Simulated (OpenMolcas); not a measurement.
# AlHSF (SMILES [F][Al][SH]): levels of theory compared

Aim: a comparison of 4 runs (UB3LYP/6-31G*, UPBE/cc-pVDZ, UPBE0/def2-SVP, ROCCSD(T)/6-31G) of AlHSF. 

The results are computed with OpenMolcas 26.06.

4 further runs of the same task are left out: 4 set aside as unsound or not needed.

**1. Starting point**

AlHSF: 4 atoms, total charge 0, spin state doublet. SMILES: `[F][Al][SH]`. The shape comes from GFN2-xTB, which is rough for such elements, and wasn't checked as a minimum.

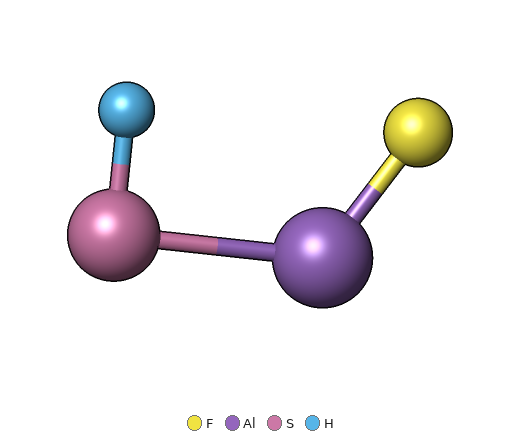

The structure, seen from a chosen angle (fluorine yellow, aluminium purple, sulfur pink, hydrogen blue).

**2. Energy and forces at UB3LYP/6-31G(d) (Cartesian functions) (run 1)**

File test.input:

```
>>> EXPORT MOLCAS_PRINT=2
&GATEWAY
BasLib
$CurrDir
BasisSet
F.6-31Gs....
F1 -1.699220 -0.299420 0.823290 angstrom
End of Basis
BasisSet
Al.6-31Gs....
Al2 -0.621040 0.881040 0.384440 angstrom
End of Basis
BasisSet
S.6-31Gs....
S3 1.308160 0.356530 -0.627160 angstrom
End of Basis
BasisSet
H.6-31Gs....
H4 1.012090 -0.938150 -0.580580 angstrom
End of Basis
&SEWARD
GridInput
Grid=UltraFine
End of Grid
&SCF
UHF
Spin
2
KSDFT
B3LYP
Thresholds
1e-10 1e-07 1e-07 1e-05
PrOrbitals
1 1
&ALASKA
```

The basis set 6-31G* is read from a file made from the Basis Set Exchange's data (not shown).

Started as:

```bash
$ export MOLCAS_MEM=1860
$ pymolcas test.input > test.log
```

The program printed:

```text
--- Start Module: gateway ---
[...]
--- Stop Module: gateway /rc=_RC_ALL_IS_WELL_ ---
[...]
      Basis functions           55
[...]
--- Start Module: scf ---
[...]
       Convergence after  14 Iterations
[...]
::    Total KS-DFT energy                            -741.1384741233
[...]
      Total spin, S                                     0.5009617348
[...]
      Total electronic charge=   39.000000
      Total            charge=   -0.000000
[...]
      Dipole Moment (debye):
      Origin of the operator (angstrom)=   -0.0785    0.3614    0.0681
                   X= -3.0621E-01               Y=  4.3141E-01               Z=  1.9762E-01           Total=  5.6474E-01
      Quadrupole Moment (debye*angstrom):
[...]
--- Stop Module: scf /rc=_RC_ALL_IS_WELL_ ---
[...]
--- Start Module: alaska ---
[...]
 *              Molecular gradients               *
 **************************************************
  Irreducible representation: a
 ------------------------------------------------------------------------------------------
                              X                       Y                       Z
 ------------------------------------------------------------------------------------------
  F1                7.77119349084643E-05    3.23311325238507E-03    2.10774464497021E-04
  AL2              -2.93981499170259E-03   -5.44690862952812E-03    1.05254997048521E-03
  S3                1.44836915123747E-03   -1.19998857505177E-02   -1.70541429272308E-03
  H4                1.41373390554522E-03    1.42136811276732E-02    4.42089857750128E-04
 ------------------------------------------------------------------------------------------
--- Stop Module: alaska /rc=_RC_ALL_IS_WELL_ ---
[...]
```

It took 16 s on 1 thread of Arm Neoverse V1, shared host; peak memory 0.39 GiB.

**3. Energy and gradient at UPBE/cc-pVDZ (run 2)**

File struct.xyz:

```xyz
4

F     -1.699220    -0.299420     0.823290
Al    -0.621040     0.881040     0.384440
S      1.308160     0.356530    -0.627160
H      1.012090    -0.938150    -0.580580
```

File run.inp:

```
* AlFHS Kohn-Sham DFT
>>> EXPORT MOLCAS_PRINT=2
&gateway
baslib=$CurrDir
coord=struct.xyz
basis=cc-pVDZ
group=NoSym
&seward
gridinput
Grid=UltraFine
End of Grid
&scf
uhf
spin=2
ksdft=PBE
thresholds=1e-10 1e-07 1e-07 1e-05
prorbitals=1 2
&alaska
```

The basis set cc-pVDZ is read from a file made from the Basis Set Exchange's data (not shown).

Started as:

```bash
$ export MOLCAS_MEM=1860
$ pymolcas run.inp > run.log
```

The program printed:

```text
--- Start Module: gateway ---
[...]
--- Stop Module: gateway /rc=_RC_ALL_IS_WELL_ ---
[...]
      Basis functions           55
[...]
--- Start Module: scf ---
[...]
       Convergence after  15 Iterations
[...]
::    Total KS-DFT energy                            -740.7357836168
[...]
      Total spin, S                                     0.5010532597
[...]
      Total electronic charge=   39.000000
      Total            charge=   -0.000000
[...]
      Dipole Moment (debye):
      Origin of the operator (angstrom)=   -0.0785    0.3614    0.0681
                   X=  1.7383E-01               Y=  3.7178E-01               Z= -4.8461E-02           Total=  4.1326E-01
      Quadrupole Moment (debye*angstrom):
[...]
--- Stop Module: scf /rc=_RC_ALL_IS_WELL_ ---
[...]
--- Start Module: alaska ---
[...]
 *              Molecular gradients               *
 **************************************************
  Irreducible representation: a
 ------------------------------------------------------------------------------------------
                              X                       Y                       Z
 ------------------------------------------------------------------------------------------
  F1                1.85881445984588E-02    2.32434954709326E-02   -7.34521283999712E-03
  AL2              -1.79474426376167E-02   -2.52395576330340E-02    6.86513044339732E-03
  S3               -5.30426499641479E-03   -1.97368392228561E-02    1.07837050010495E-03
  H4                4.66356303563498E-03    2.17329013849925E-02   -5.98288103526211E-04
 ------------------------------------------------------------------------------------------
--- Stop Module: alaska /rc=_RC_ALL_IS_WELL_ ---
[...]
```

It took 17 s on 1 thread of Arm Neoverse V1, shared host; peak memory 0.39 GiB.

Run 3 isn't shown in full; the table further down has it.

**4. The energy at ROCCSD(T)/6-31G (run 4)**

File test.input:

```
>>> EXPORT MOLCAS_PRINT=2
&gateway
baslib=$CurrDir
coord
4
angstrom
F       -1.699220      -0.299420       0.823290
Al      -0.621040       0.881040       0.384440
S        1.308160       0.356530      -0.627160
H        1.012090      -0.938150      -0.580580
basis=6-31G
group=NoSym
&seward
&scf
uhf
spin=2
thresholds=1e-10 1e-07 1e-07 1e-05
prorbitals=1 1
&rasscf
fileorb=$Project.UnaOrb
spin=2
nactel=1 0 0
inactive=19
ras2=1
outorbitals=Canonical
orblisting=Nothing
&motra
jobiph
frozen=11
&ccsdt
cct
triples=3
iterations=80
accuracy=1e-08
extrapolation=5 4
```

The basis set 6-31G is read from a file made from the Basis Set Exchange's data (not shown).

Started as:

```bash
$ export MOLCAS_MEM=1860
$ pymolcas test.input > test.log
```

The program printed:

```text
--- Start Module: gateway ---
[...]
--- Stop Module: gateway /rc=_RC_ALL_IS_WELL_ ---
[...]
      Basis functions           37
[...]
       Convergence after  16 Iterations
[...]
::    Total SCF energy                               -739.4440651381
[...]
      Total spin, S                                     0.5024511137
[...]
      Number of active orbitals                  1
[...]
      Spin quantum number                      0.5
[...]
      Active orbitals                            1
[...]
      Number of CSFs                             1
[...]
      Number of root(s) required                 1
[...]
      Convergence after  8 iterations
[...]
      printout of CI-coefficients larger than  0.05 for root  1
      energy=    -739.443095
      conf/sym  1     Coeff  Weight
             1  u   1.00000 1.00000
      Natural orbitals and occupation numbers for root  1
      sym 1:   1.000000
      ************************************************************************************************************************
      *                                                    Final results                                                     *
[...]
::    RASSCF root number  1 Total energy:   -739.44309483
[...]
      Total electronic charge=   39.000000
      Total            charge=   -0.000000
[...]
      Dipole Moment (debye):
      Origin of the operator (angstrom)=   -0.0785    0.3614    0.0681
                   X= -6.8723E-01               Y=  1.1755E+00               Z=  4.5526E-01           Total=  1.4357E+00
      Quadrupole Moment (debye*angstrom):
[...]
--- Start Module: motra ---
[...]
      *** WARNING: Default frozen orbitals is overwritten by user input.
      *** Default values:   8
[...]
--- Stop Module: motra /rc=_RC_ALL_IS_WELL_ ---
--- Start Module: ccsdt ---
[...]
      Convergence after                    19  Iterations
      Total energy (diff) :    -739.65653680       0.00000000
[...]
 METHOD                       : CCSD+T(CCSD)+<T3(1)WT1>+<T3(1)UT2> = CCSD(T)
[...]
       CCSD     =      -739.6565367975518
[...]
--- Stop Module: ccsdt /rc=_RC_ALL_IS_WELL_ ---
[...]
```

Run time: 3.6 s. Hardware: 1 thread of Arm Neoverse V1, shared host; peak memory 0.37 GiB.

**5. Overview of the runs**

| run | level | Cartesian functions | task | energy (Eh) | dipole moment (D) | HOMO energy (eV) | LUMO energy (eV) | wall time |
| --- | --- | --- | --- | --- | --- | --- | --- | --- |
| 1 | UB3LYP/6-31G* (Cartesian functions) | yes | gradient | -741.138474 | 0.56 | -6.09 | -3.36 | 16 s |
| 2 | UPBE/cc-pVDZ | no | gradient | -740.735784 | 0.41 | -5.31 | -3.79 | 17 s |
| 3 | UPBE0/def2-SVP | no | gradient | -740.508506 | 0.46 | -6.35 | -2.98 | 15 s |
| 4 | ROCCSD(T)/6-31G | no | energy | -739.660197 | – | – | – | 3.6 s |

**6. Summary of results**

| quantity | value |
| --- | --- |
| run 4: total energy | -739.66020 Eh |
| run 4: (T) correction | -3.66 mEh |

Over runs 1, 2, 3 the dipole moment (its size) runs from 0.41 D (UPBE/cc-pVDZ) to 0.56 D (UB3LYP/6-31G*). The two ends differ in method and basis. Totals of different functionals can't be ranked against each other. All runs together took 52 s, the longest 17 s.
